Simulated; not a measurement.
# As: the cost of one run

Program: an electronic-structure code. Level of theory: DFT PBE, scalar-relativistic, plane waves, PAW. These are calculated values, not measurements.

1 further run of the same task is left out (set aside as unsound or not needed).

## 1. Starting point

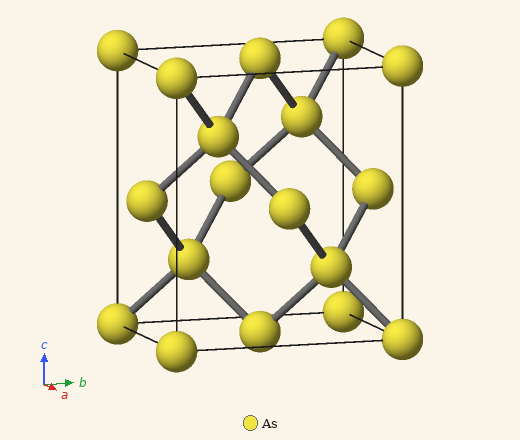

The starting structure, seen slightly off an axis (arsenic yellow). Atoms on the faces are drawn again on the opposite ones. The cell drawn here is the conventional one.

Structure file:

```xyz
2
Lattice="0.0000 3.0436 3.5318 2.3387 0.0000 3.5318 2.3387 3.0436 0.0000" Properties=species:S:1:pos:R:3 pbc="T T T"
As    0.0000    0.0000    0.0000
As    1.1693    1.5218    1.7659
```

The cell was relaxed beforehand at this level, from a generated guess; it is a trial structure. At a tolerance of 0.05 Å it has space group Fddd (No. 70); it has 25.14 Å³/atom, an uncorrected energy of +0.27 eV/atom over the standard state.

## 2. Static run: bands, density of states and charges

File input.yaml:

```yaml
crystal:
  lattice:
    - [0.0, 3.0435760424, 3.5318369656]
    - [2.3386554622, 0.0, 3.5318369656]
    - [2.3386554622, 3.0435760424, 0.0]
  atoms:
    - { symbol: As, position: [0.0, 0.0, 0.0] }
    - { symbol: As, position: [0.25, 0.25, 0.25] }
basis:
  ecutwfc: 420
kpoints:
  mp_grid: { grid: [16, 16, 16] }
  band_path:
    path:
      - [[0.0, 0.0, 0.0], [0.5, 0.0, 0.5], [0.5, 0.21200925, 0.71200925]]
      - [[0.5, 0.78799075, 0.28799075], [0.5, 0.5, 0.0], [0.98776919, 0.5, 0.48776919]]
      - [[0.01223081, 0.5, 0.51223081], [0.0, 0.5, 0.5], [0.01646979, 0.51646979, 0.5]]
      - [[0.98353021, 0.48353021, 0.5], [0.5, 0.0, 0.5]]
    npoints: 14
hamiltonian:
  xc: pbe
scf:
  occupations: { method: gaussian, width: 0.1 }
  n_extra_bands: 6
output:
  forces: true
  stress: true
  eigenvalues: true
  populations: true
  dos: { projected: true, de: 0.02, nscf_kmesh: { grid: [20, 20, 20] } }
  bader: true
  write_density: true
  write_potential: true
  elf: true
  volumetric_format: npy
```

On the command line:

```
dft run input.yaml --threads 1 --pin off --max-ram 2560MiB --backend cpu --events-out ev --progress --plain --runs-dir out
```

What time and memory should one allow on 1 thread of Arm Neoverse V2, shared host?

About 76 s, with a peak of 1 GiB.
